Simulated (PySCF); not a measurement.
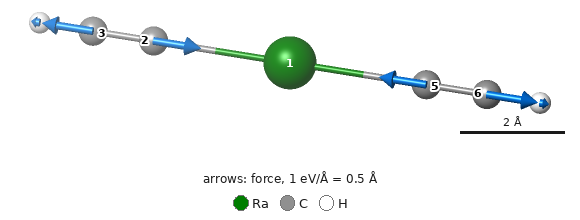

Starting geometry of C4H2Ra with the computed forces as blue arrows. The picture is a ball-and-stick view, seen at a tilt.

Computed with RKS TPSS, Ra CRENBL with ECP78, C def2-SVP, H def2-SVP; non-relativistic Hamiltonian with scalar-relativistic core potentials; density fitting in PySCF.

Input file:
```
mol = gto.M(atom='''
Ra     0.00000     0.00000     0.00000
C      0.00000     0.00000     2.74350
C      0.00000     0.00000     3.96350
H      0.00000     0.00000     5.03350
C      0.00000     0.00000    -2.74350
C      0.00000     0.00000    -3.96350
H      0.00000     0.00000    -5.03350''',
    basis={'Ra': 'CRENBL', 'C': 'def2-SVP', 'H': 'def2-SVP'},
    ecp={'Ra': 'CRENBL'},
    charge=0, spin=0)
mf = dft.RKS(mol, xc='TPSS')
mf.grids.atom_grid = (50, 194)  # f atoms: at least (60, 302), unpruned
mf = mf.density_fit()  # Ra AutoAux, C def2-universal-JKFIT, H def2-universal-JKFIT
mf.conv_tol = 1e-08; mf.max_cycle = 55
mf.kernel(dm0)
# quasi-Newton relaxation in Cartesian coordinates to a largest gradient under 0.00045 Eh/bohr, steps kept in the point group
```

Launched with:
```bash
OMP_NUM_THREADS=2 python run.py
```

What follows when this structure is relaxed?

It isn't relaxed: the largest force vector, on C atoms, is 2.06 eV/Å. The final displacements have little in common with the starting forces (cosine between the two patterns 0.23). The largest moves after the best rigid fit, 0.096 Å, are those of H4 and H7. Largest moves by element: H 0.096 Å, C 0.086 Å. Ra stays in place. Near-neighbour distances that change, for instance: Ra1–C2 2.744 → 2.805 Å, C2–C3 1.220 → 1.245 Å, C3–H4 1.070 → 1.080 Å. Over 5 geometry steps the energy falls by 8.87 kJ/mol. Largest force component: 2.1 eV/Å at the start, 0.0073 eV/Å at the end.

Run time: the PySCF run behind this (7 atoms in its input) took 22 s of wall time on 2 threads of Arm Neoverse V1. The host was shared with other jobs, which can slow a run.
